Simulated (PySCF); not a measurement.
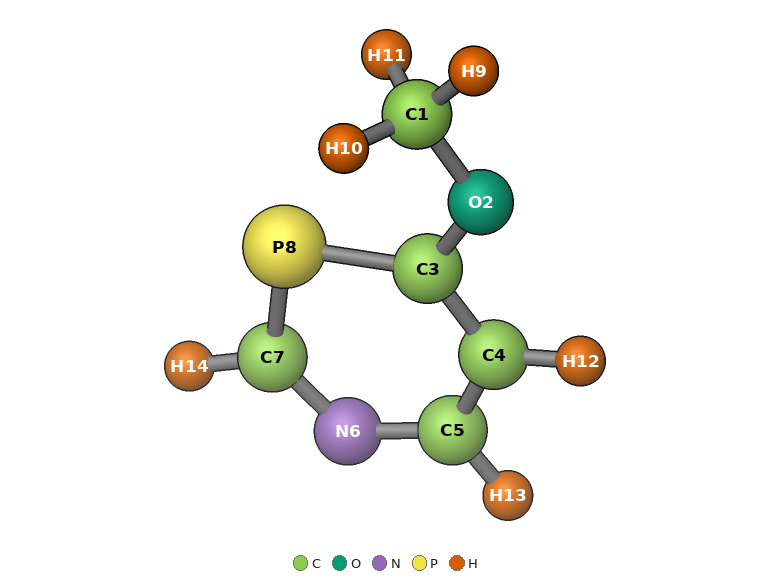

The geometry was computed by an optimisation with GFN2-xTB. No frequency run is at hand to confirm it as a minimum. Properties computed with B3LYP/pcJ-1 indirect spin-spin coupling, non-relativistic, gas phase (PySCF 2.14.0). Isotopes: 13C, 1H, 15N, 17O, 31P.

Give the spin–spin coupling constants of these pairs, with the number of bonds between them: C5/N6, C4/N6, C4/P8, P8/H14, C3/N6.

| pair | bonds apart | J (Hz) |
| --- | --- | --- |
| C5, N6 | 1 | −2.4 |
| C4, N6 | 2 | 2.4 |
| C4, P8 | 2 | −7.0 |
| P8, H14 | 2 | 78.6 |
| C3, N6 | 3 | −4.7 |

The geometry is semi-empirical. Around P such bond lengths and angles can be off by a tenth of an ångström or more and by several degrees, and values that hang on the shape move with them.

Timing: the B3LYP/pcJ-1 indirect spin-spin coupling run behind this (14 atoms in its input) took 2.4 min of wall time on one thread (processor not recorded).
